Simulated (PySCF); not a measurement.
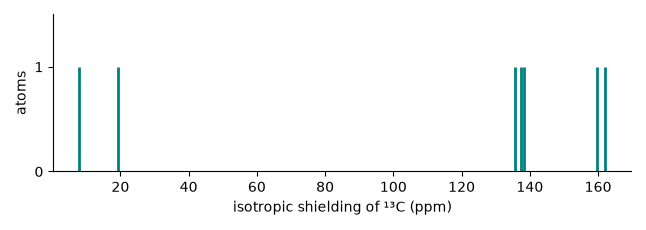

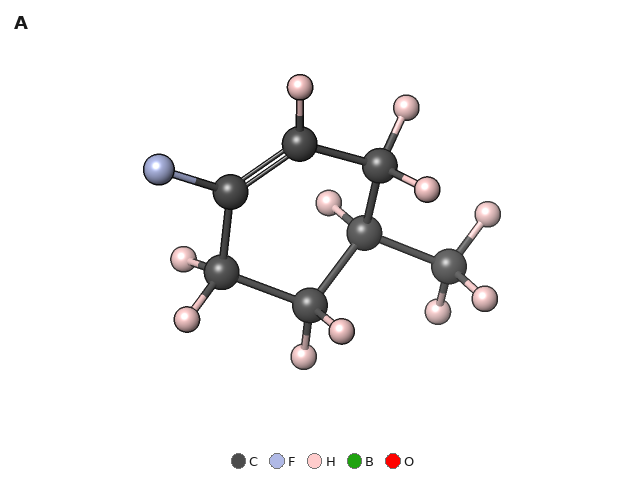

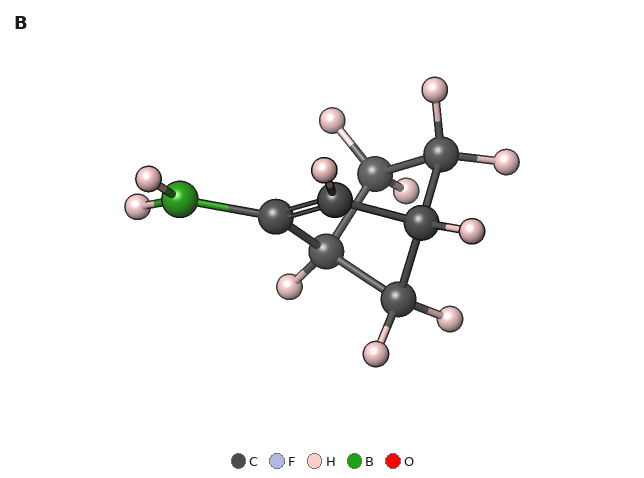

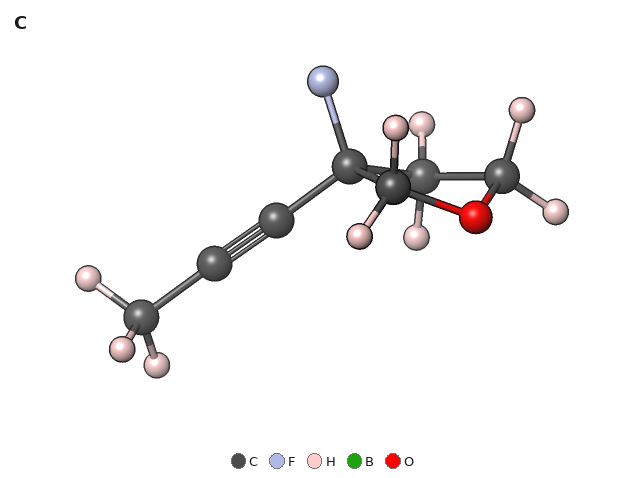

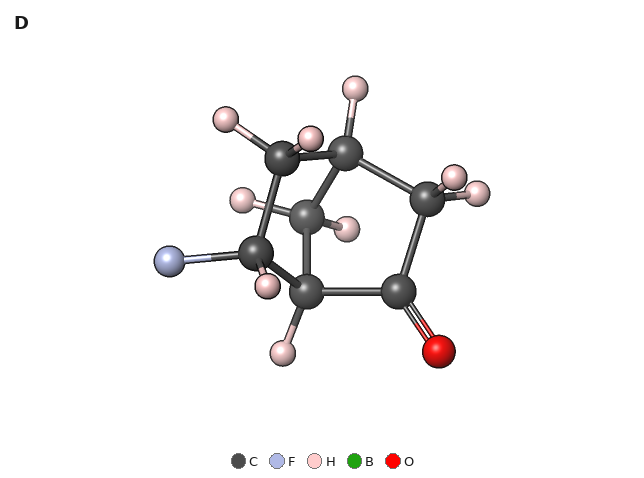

The sticks are computed shieldings of one of the molecules, for one fixed geometry (GFN2-xTB) with near-equal lines merged to their mean. Low shielding means a high chemical shift. Method: GIAO PBE0/pcSseg-1 NMR shielding, non-relativistic, gas phase (PySCF 2.14.0).

Which molecule gives this pattern?

B, `BC1=C[C@@H]2CC[C@H]1C2`. Its 7 C atoms give lines at 8.0, 19.3, 135.7, 137.3, 138.2, 159.6, 162.1 ppm.

The geometry is semi-empirical. Around B such bond lengths and angles can be off by a tenth of an ångström or more and by several degrees, and values that hang on the shape move with them.

Time and hardware: 4 timed runs behind this (PBE0/pcSseg-1 NMR shielding; inputs of 18 to 19 atoms) took 26 to 33 s of wall time each, on one thread of Arm Neoverse V1 or Arm Neoverse V2. The hosts were shared, so the times are rough.
